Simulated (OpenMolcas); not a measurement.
Excited-state calculation of BSiH$_{5}$ (part 1 of 2)

System: BSiH$_{5}$, SMILES B[SiH3].
Method: CASSCF/ANO-L-VTZP (OpenMolcas 26.06).

The geometry comes from this level: PBE0-D4/def2-TZVP.

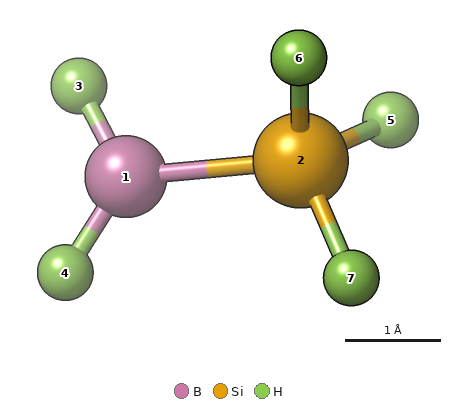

Fig. 1: The input geometry (ball-and-stick view, seen at a tilt; atoms are numbered from 1 in the order of the input).

Input file
```
>>> EXPORT MOLCAS_PRINT=2

&GATEWAY
 Coord
 7
 angstrom
 B       -0.043200      -1.189000       0.204300
 Si       0.089100       0.785300      -0.148500
 H       -1.126000      -1.690600       0.290100
 H        0.906400      -1.902500       0.335400
 H       -0.616000       1.093400      -1.427200
 H       -0.623600       1.516700       0.939600
 H        1.474500       1.318800      -0.239500
 Basis=ANO-L-VTZP
 Group=NoSym
 RICD

&SEWARD

&RASSCF
 FileOrb=$CurrDir/step1.ScfOrb
 Spin=1
 Nactel=4 0 0
 Inactive=10
 Ras2=4
 CIRoot=3 3 1
 OrbListing=Nothing
```

Command:
```bash
export MOLCAS_MEM=1860
pymolcas step2.inp > step2.log
```

What the program printed
```
--- Start Module: gateway ---

                                              &GATEWAY

                       available to each process: 1.9 GB of memory, 1 thread

++    Symmetry information:
      ---------------------

                    Character Table for C1

                             E
                    a        1  x, y, xy, Rz, z, xz, Ry, yz, Rx, I
--

++    Basis set information:
      ----------------------

      Basis set label: B.ANO-L...4S3P2D1F.

      Electronic valence basis set:
      ------------------
      Associated Effective Charge   5.000000 au
      Associated Actual Charge      5.000000 au
      Nuclear Model: Point charge

      Shell  nPrim  nBasis  Cartesian Spherical Contaminant
         s      14       4        X
         p       9       3        X
         d       4       2                 X
         f       3       1                 X

      Basis set label: SI.ANO-L...5S4P2D1F.

      Electronic valence basis set:
      ------------------
      Associated Effective Charge  14.000000 au
      Associated Actual Charge     14.000000 au
      Nuclear Model: Point charge

      Shell  nPrim  nBasis  Cartesian Spherical Contaminant
         s      17       5        X
         p      12       4        X
         d       5       2                 X
         f       4       1                 X

      Basis set label: H.ANO-L...3S2P1D.

      Electronic valence basis set:
      ------------------
      Associated Effective Charge   1.000000 au
      Associated Actual Charge      1.000000 au
      Nuclear Model: Point charge

      Shell  nPrim  nBasis  Cartesian Spherical Contaminant
         s       8       3        X
         p       4       2        X
         d       3       1                 X
--

++    Molecular structure info:
      -------------------------

                    ************************************************
                    **** Cartesian Coordinates / bohr, angstrom ****
                    ************************************************

     Center  Label                x              y              z                     x              y              z
        1      B1              -0.081636      -2.246884       0.386071             -0.043200      -1.189000       0.204300
        2      SI2              0.168375       1.484002      -0.280624              0.089100       0.785300      -0.148500
        3      H3              -2.127832      -3.194771       0.548210             -1.126000      -1.690600       0.290100
        4      H4               1.712848      -3.595204       0.633814              0.906400      -1.902500       0.335400
        5      H5              -1.164071       2.066227      -2.697017             -0.616000       1.093400      -1.427200
        6      H6              -1.178433       2.866148       1.775587             -0.623600       1.516700       0.939600
        7      H7               2.786401       2.492171      -0.452589              1.474500       1.318800      -0.239500

                    ***************************************
                    *    InterNuclear Distances / bohr    *
                    ***************************************

               1 B1            2 SI2           3 H3            4 H4            5 H5            6 H6
    1 B1       0.000000
    2 SI2      3.798223        0.000000
    3 H3       2.260906        5.277352        0.000000
    4 H4       2.258211        5.387015        3.862446        0.000000
    5 H5       5.411102        2.820169        6.256071        7.170976        0.000000
    6 H6       5.410805        2.819968        6.256400        7.170231        4.543596        0.000000
    7 H7       5.602467        2.810701        7.582387        6.276059        4.563455        4.563391

               7 H7
    7 H7       0.000000

                    *******************************************
                    *    InterNuclear Distances / angstrom    *
                    *******************************************

               1 B1            2 SI2           3 H3            4 H4            5 H5            6 H6
    1 B1       0.000000
    2 SI2      2.009933        0.000000
    3 H3       1.196420        2.792654        0.000000
    4 H4       1.194994        2.850685        2.043919        0.000000
    5 H5       2.863432        1.492369        3.310570        3.794717        0.000000
    6 H6       2.863275        1.492263        3.310745        3.794323        2.404367        0.000000
    7 H7       2.964698        1.487359        4.012426        3.321148        2.414876        2.414843

               7 H7
    7 H7       0.000000

                    **************************************
                    *    Valence Bond Angles / degree    *
                    **************************************
                          Atom centers                 Phi
                      3 H3       1 B1       4 H4       117.45
                      5 H5       2 SI2      6 H6       107.33
                      5 H5       2 SI2      7 H7       108.28
                      6 H6       2 SI2      7 H7       108.28
--

            Nuclear Potential Energy             47.56444893 au

--- Stop Module: gateway /rc=_RC_ALL_IS_WELL_ ---
--- Module gateway spent 1 second ---

--- Start Module: seward ---

                                              &SEWARD

                       available to each process: 1.9 GB of memory, 1 thread

               SEWARD will generate:
                  Multipole Moment integrals up to order  2
                  Kinetic Energy integrals
                  Nuclear Attraction integrals (point charge)
                  One-Electron Hamiltonian integrals
                  Velocity integrals
                  Orbital angular momentum around (  0.0872   0.3957  -0.0862 )
                  Velocity quadrupole around (  0.0872   0.3957  -0.0862 )
                  RI decomposed two-electron repulsion integrals stored Cholesky style
                   - acCD auxiliary basis
                   - CD Threshold:   1.00E-04

                   Integrals are discarded if absolute value <: 1.00E-14
                   Integral cutoff threshold is set to       <: 1.00E-16

            Nuclear Potential Energy             47.56444893 au

      Basis set specifications :
      Symmetry species         a
      Basis functions          134

--- Stop Module: seward /rc=_RC_ALL_IS_WELL_ ---
--- Module seward spent 4 seconds ---

--- Start Module: rasscf ---

                                              &RASSCF

                       available to each process: 1.9 GB of memory, 1 thread

      Header of the ONEINT file:
      --------------------------

      OrdInt status: non-squared

      Cartesian coordinates in angstrom:
      -----------------------------------------------------
      No.  Label        X            Y            Z
      -----------------------------------------------------
       1   B1        -0.04320000  -1.18900000   0.20430000
       2   SI2        0.08910000   0.78530000  -0.14850000
       3   H3        -1.12600000  -1.69060000   0.29010000
       4   H4         0.90640000  -1.90250000   0.33540000
       5   H5        -0.61600000   1.09340000  -1.42720000
       6   H6        -0.62360000   1.51670000   0.93960000
       7   H7         1.47450000   1.31880000  -0.23950000
      -----------------------------------------------------
      Nuclear repulsion energy =   47.56444893

++    Wave function specifications:
      -----------------------------

      Number of closed shell electrons          20
      Number of electrons in active shells       4
      Max number of holes in RAS1 space          0
      Max nr of electrons in RAS3 space          0
      Number of inactive orbitals               10
      Number of active orbitals                  4
      Number of secondary orbitals             120
      Spin quantum number                      0.0
      State symmetry                             1
--

++    Orbital specifications:
      -----------------------

      Symmetry species                           1
                                                 a
      Frozen orbitals                            0
      Inactive orbitals                         10
      Active orbitals                            4
      RAS1 orbitals                              0
      RAS2 orbitals                              4
      RAS3 orbitals                              0
      Secondary orbitals                       120
      Deleted orbitals                           0
      Number of basis functions                134
--

++    CI expansion specifications:
      ----------------------------

      Number of CSFs                            20
      Number of spin combinations               21
      Number of determinants                    36
      Number of root(s) required                 3
      Root chosen for geometry opt.              3
      CI roots used                              1     2     3
      weights                                0.333 0.333 0.333
      highest root included in the CI            3
      max. size of the explicit Hamiltonian     20
--

++    Optimization specifications:
      ----------------------------

      RASSCF algorithm: LK RI/DF
      Maximum number of macro iterations       200
      Maximum number of SX iterations          100
      Threshold for RASSCF energy            1.000E-08
      Threshold for max MO rotation          1.000E-01
      Threshold for max BLB element          1.000E-04
      Level shift parameter                  5.000E-01
      Make Quasi-Newton update
--

      The MO-coefficients are taken from the file:
      step1.ScfOrb
      Title: SCF orbitals

      Total molecular charge    0.00

      ************************************************************************************************************************
      *                                            Wave function control section                                             *
      ************************************************************************************************************************

                                         RASSCF iterations: Energy and convergence statistics
                                         ----------------------------------------------------
```

The OpenMolcas run behind this (7 atoms in its input) needed 50 s of wall time on one thread of AMD EPYC 7R43 (Zen 3). The host was shared with other jobs, which can slow a run.
